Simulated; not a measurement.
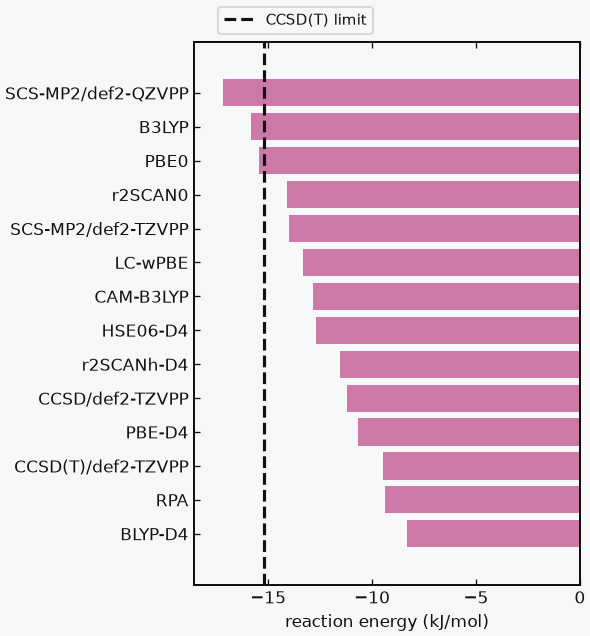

Electronic reaction energy of CH₄Cl₂SSi (CS[SiH](Cl)Cl) + HI (I) → SiHICl₂ (Cl[SiH](Cl)I) + CH₄S (CS) (SMILES in brackets) at several levels (functionals in def2-TZVPP unless a basis is named), isolated molecules at PBE0-D4 triple-zeta geometries, minima by their frequencies, no zero-point or thermal terms. The line is frozen-core CCSD(T) at the basis limit (MP2 extrapolated from triple and quadruple zeta, plus CCSD(T) less MP2 in a smaller set). RPA holds a correlation term that converges slowly with the basis, so part of the distance to the limit is basis error. No dispersion term is added to B3LYP, PBE0, r2SCAN0, LC-wPBE and CAM-B3LYP. The distance of SCS-MP2/def2-QZVPP, SCS-MP2/def2-TZVPP, CCSD/def2-TZVPP and CCSD(T)/def2-TZVPP to the limit includes basis error. Core potentials past Kr. The limit lies 5.7 kJ/mol from CCSD(T)/def2-TZVPP, so the line itself is uncertain by a part of that.

What do zero-point energy and temperature add?

Zero-point change 5.4 kJ/mol; at 298.15 K and 1 bar the CCSD(T) limit plus thermal terms gives an enthalpy of reaction of −11.9 and a free energy of −17.1 kJ/mol (harmonic PBE0-D4 modes, ideal gas).

Which level comes closest to the line (CCSD(T) limit), and which misses most?

Closest PBE0 (−15.4 kJ/mol), against −15.2 kJ/mol; farthest BLYP-D4 (−8.3 kJ/mol).

Note: outer-core shells are correlated without core-valence functions, which makes the correlated values less sure; spin-orbit coupling is left out, and with I it can shift these values; one conformer of each flexible molecule.
